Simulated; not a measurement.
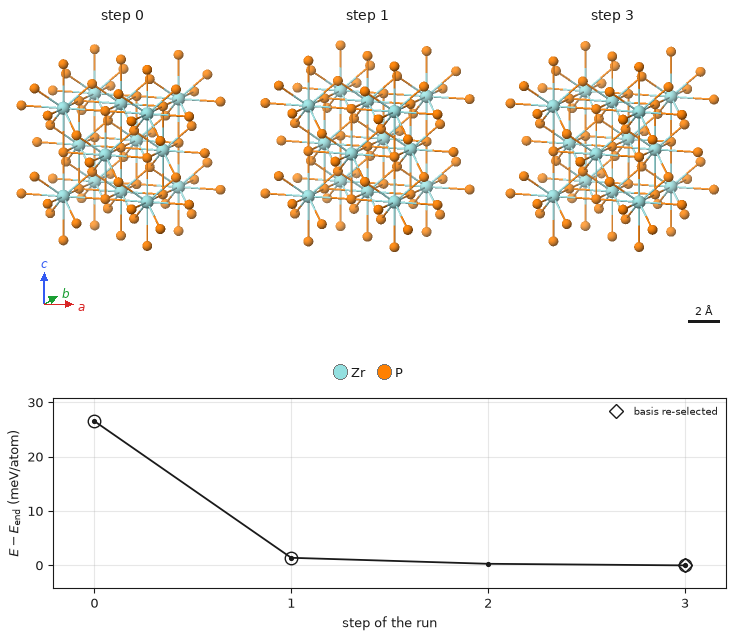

Frames of a relaxation of a crystal of ZrP$_{2}$ (a generated structure, set up in F-43m) (coarse preliminary run), marked on the history of the run. A ball-and-stick model of the conventional cell (4 times the calculation's cell), seen slightly off an axis. Lengths and directions refer to the drawn axes.

Computed with DFT PBE, scalar-relativistic, plane waves, PAW. Set-up: plane-wave cutoff 420 eV; k-point mesh 6 × 6 × 6; occupations gaussian; smearing width 0.1 eV; no spin polarisation; cell and atoms relaxed; force threshold 0.04 eV/Å; at most 70 steps.

> What happens along the run?

Over 2 accepted moves (3 points after the start) the energy falls by 26.6 meV per atom. All forces vanish by symmetry, so only the cell relaxes. Pressure: 7.58 GPa at the start and −0.09 GPa at the end. At 1 point the geometry stayed and the basis and grid were re-selected for the new cell (energy shift of 0.3 meV per atom at most each time). The atoms keep their places relative to the cell (all moves are under 0.005 Å). The volume changes by +6.8 %, with a = b = c 5.953 → 6.085 Å (+2.2 %). Near-neighbour distances that change, for instance: P–Zr 2.976 → 3.042 Å, P–Zr 2.578 → 2.635 Å. The space group stays F-43m (No. 216). Cost: 5.5 s on 1 thread of Arm Neoverse V2 (shared host), peak memory 0.32 GiB. From step 0 to 1: volume +8.1 %, energy −25.2 meV per atom. From step 1 to 3: volume −1.2 %, energy −1.4 meV per atom.

| step | E − E(0), meV/atom | pressure, GPa | volume, Å³/atom | note |
| --- | --- | --- | --- | --- |
| 0 | 0.00 | 7.58 | 17.576 |  |
| 1 | -25.16 | -1.35 | 19.007 |  |
| 2 | -26.26 | -0.12 | 18.776 |  |
| 3 | -26.56 | -0.09 | 18.776 | same geometry, new basis |
